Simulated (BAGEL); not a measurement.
# C2H4NSi− (SMILES N#CC[SiH2-]) at HF/3-21G (density fitting with qzvpp-jkfit)

What is the energy change on altering one bond length of C2H4NSi− at HF/3-21G (density fitting with qzvpp-jkfit)? 

The calculation is run with BAGEL 1.2.2.

6 further runs of the same task are left out: 2 that didn't finish, 4 set aside as unsound or not needed.

### 1 The molecule

The species is C2H4NSi− (8 atoms), meant as a singlet with charge -1. SMILES: `N#CC[SiH2-]`. The shape is that of a GFN2-xTB optimisation. This is one conformer, not always the lowest.

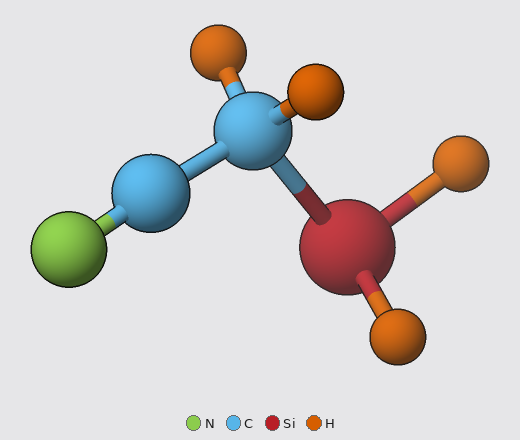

Viewed from a chosen angle; nitrogen green, carbon blue, silicon red, hydrogen orange.

### 2 The energy at HF/3-21G (density fitting with qzvpp-jkfit)

File calc.json:

```json
{ "bagel" : [

{
  "title" : "molecule",
  "basis" : "3-21g",
  "df_basis" : "qzvpp-jkfit",
  "angstrom" : true,
  "geometry" : [
    { "atom" : "N", "xyz" : [       1.074570,       0.084650,       2.358550 ] },
    { "atom" : "C", "xyz" : [       0.692590,       0.336440,       1.297840 ] },
    { "atom" : "C", "xyz" : [       0.204010,       0.579900,       0.008390 ] },
    { "atom" : "Si", "xyz" : [      -1.177800,      -0.735930,      -0.478240 ] },
    { "atom" : "H", "xyz" : [       1.035420,       0.546420,      -0.705230 ] },
    { "atom" : "H", "xyz" : [      -0.261840,       1.567640,      -0.038230 ] },
    { "atom" : "H", "xyz" : [      -1.218640,      -0.411890,      -1.937980 ] },
    { "atom" : "H", "xyz" : [      -0.348310,      -1.967210,      -0.505100 ] }
  ]
},

{
  "title" : "hf",
  "charge" : -1
},

{
  "title" : "print",
  "file" : "orbitals.molden",
  "orbitals" : true
}

]}
```

Launch:

```console
$ BAGEL_NUM_THREADS=1 BAGEL calc.json > calc.out
```

Output:

```text
* using 1 threads per process

  ===============================================================
  ===============================================================

  *** Geometry ***

  { "atom" : "N", "xyz" : [      2.030643,      0.159965,      4.457014 ] },
  { "atom" : "C", "xyz" : [      1.308805,      0.635779,      2.452562 ] },
  { "atom" : "C", "xyz" : [      0.385523,      1.095852,      0.015855 ] },
  { "atom" : "Si", "xyz" : [     -2.225719,     -1.390706,     -0.903743 ] },
  { "atom" : "H", "xyz" : [      1.956660,      1.032584,     -1.332692 ] },
  { "atom" : "H", "xyz" : [     -0.494806,      2.962410,     -0.072244 ] },
  { "atom" : "H", "xyz" : [     -2.302896,     -0.778359,     -3.662251 ] },
  { "atom" : "H", "xyz" : [     -0.658211,     -3.717488,     -0.954501 ] },

  Number of auxiliary basis functions:      427

  Since a DF basis is specified, we compute 2- and 3-index integrals:
    o Being stored without compression. Storage requirement is 0.008 GB

  Number of basis functions:       48
  Number of electrons      :       37

    * METHOD: MOLECULE                             0.13

  *** RHF ***

  === Nuclear Repulsion ===
   128.2816932792

      * DIIS with orbital gradients will be used.

  === RHF iteration (3-21g) ===
      0       -419.02146147          0.02392474           0.02
      1       -419.08921401          0.01974626           0.02
      2       -419.14836155          0.00257052           0.02
      3       -419.15066487          0.00093238           0.02
      4       -419.15096007          0.00019846           0.02
      5       -419.15098250          0.00006339           0.02
      6       -419.15098444          0.00002306           0.02
      7       -419.15098474          0.00001053           0.02
      8       -419.15098482          0.00000630           0.02
      9       -419.15098484          0.00000316           0.02
     10       -419.15098484          0.00000082           0.02
     11       -419.15098484          0.00000028           0.02
     12       -419.15098484          0.00000007           0.02
     13       -419.15098484          0.00000002           0.02
     14       -419.15098484          0.00000001           0.02
    * SCF iteration converged.

    * Permanent dipole moment:
           (   -1.204890,    -1.154166,     0.278912) a.u.

    * METHOD: HF                                   0.43

    * METHOD: PRINT                                0.01

  ===============================================================
```

Run time: 0.68 s. Hardware: 1 thread of Arm Neoverse V1, shared host; peak memory 0.081 GiB.

### 3 The distorted shape, same level

File input.json:

```json
{ "bagel" : [

{
  "title" : "molecule",
  "basis" : "3-21g",
  "df_basis" : "qzvpp-jkfit",
  "angstrom" : true,
  "geometry" : [
    { "atom" : "N", "xyz" : [       1.765440,       0.742532,       2.601853 ] },
    { "atom" : "C", "xyz" : [       1.383460,       0.994322,       1.541143 ] },
    { "atom" : "C", "xyz" : [       0.894880,       1.237782,       0.251693 ] },
    { "atom" : "Si", "xyz" : [      -1.177800,      -0.735930,      -0.478240 ] },
    { "atom" : "H", "xyz" : [       1.726290,       1.204302,      -0.461927 ] },
    { "atom" : "H", "xyz" : [       0.429030,       2.225522,       0.205073 ] },
    { "atom" : "H", "xyz" : [      -1.218640,      -0.411890,      -1.937980 ] },
    { "atom" : "H", "xyz" : [      -0.348310,      -1.967210,      -0.505100 ] }
  ]
},

{ "title" : "hf", "charge" : -1 },

{ "title" : "print", "file" : "orbitals.molden", "orbitals" : true }

]}
```

Launch:

```console
$ BAGEL_NUM_THREADS=1 BAGEL input.json > input.out
```

Output:

```text
* using 1 threads per process

  ===============================================================
  ===============================================================

  *** Geometry ***

  { "atom" : "N", "xyz" : [      3.336198,      1.403182,      4.916790 ] },
  { "atom" : "C", "xyz" : [      2.614361,      1.878996,      2.912338 ] },
  { "atom" : "C", "xyz" : [      1.691078,      2.339069,      0.475631 ] },
  { "atom" : "Si", "xyz" : [     -2.225719,     -1.390706,     -0.903743 ] },
  { "atom" : "H", "xyz" : [      3.262215,      2.275801,     -0.872916 ] },
  { "atom" : "H", "xyz" : [      0.810749,      4.205627,      0.387532 ] },
  { "atom" : "H", "xyz" : [     -2.302896,     -0.778359,     -3.662251 ] },
  { "atom" : "H", "xyz" : [     -0.658211,     -3.717488,     -0.954501 ] },

  Number of auxiliary basis functions:      427

  Since a DF basis is specified, we compute 2- and 3-index integrals:
    o Being stored without compression. Storage requirement is 0.008 GB

  Number of basis functions:       48
  Number of electrons      :       37

    * METHOD: MOLECULE                             0.13

  *** RHF ***

  === Nuclear Repulsion ===
   111.4880520617

      * DIIS with orbital gradients will be used.

  === RHF iteration (3-21g) ===
      0       -418.94622610          0.02484944           0.02
      1       -419.03417274          0.01895562           0.02
      2       -419.09067138          0.00316301           0.02
      3       -419.09390786          0.00132756           0.02
      4       -419.09465886          0.00036754           0.02
      5       -419.09478231          0.00015118           0.02
      6       -419.09480525          0.00006550           0.02
      7       -419.09480937          0.00002165           0.02
      8       -419.09480971          0.00001377           0.02
      9       -419.09480976          0.00000400           0.02
     10       -419.09480977          0.00000195           0.02
     11       -419.09480977          0.00000076           0.02
     12       -419.09480977          0.00000037           0.02
     13       -419.09480977          0.00000015           0.02
     14       -419.09480977          0.00000007           0.02
     15       -419.09480977          0.00000004           0.02
     16       -419.09480977          0.00000001           0.02
     17       -419.09480977          0.00000000           0.02
    * SCF iteration converged.

    * Permanent dipole moment:
           (   -0.311957,    -0.370216,     0.848575) a.u.

    * METHOD: HF                                   0.50

    * METHOD: PRINT                                0.01

  ===============================================================
```

It took 0.76 s on 1 thread of Arm Neoverse V1, shared host; peak memory 0.081 GiB.

### 4 Results

Level: HF/3-21G (density fitting with qzvpp-jkfit).

```
                                                              quantity          value
                                             first shape: total energy  -419.15098 Eh
                                              first shape: HOMO energy       -1.72 eV
                                              first shape: LUMO energy        9.65 eV
    first shape: HOMO–LUMO gap (to an unbound level, set by the basis)       11.36 eV
                                         distorted shape: total energy  -419.09481 Eh
                                          distorted shape: HOMO energy       -2.78 eV
                                          distorted shape: LUMO energy        6.52 eV
distorted shape: HOMO–LUMO gap (to an unbound level, set by the basis)        9.30 eV
    energy change with the C3–Si4 bond stretched from 1.969 to 2.954 Å       1.529 eV
```

**Reading.** With the C3–Si4 bond stretched from 1.969 to 2.954 Å the energy rises by 1.53 eV (35 kcal/mol). The first shape isn't relaxed at this level, so the change isn't measured from a minimum.
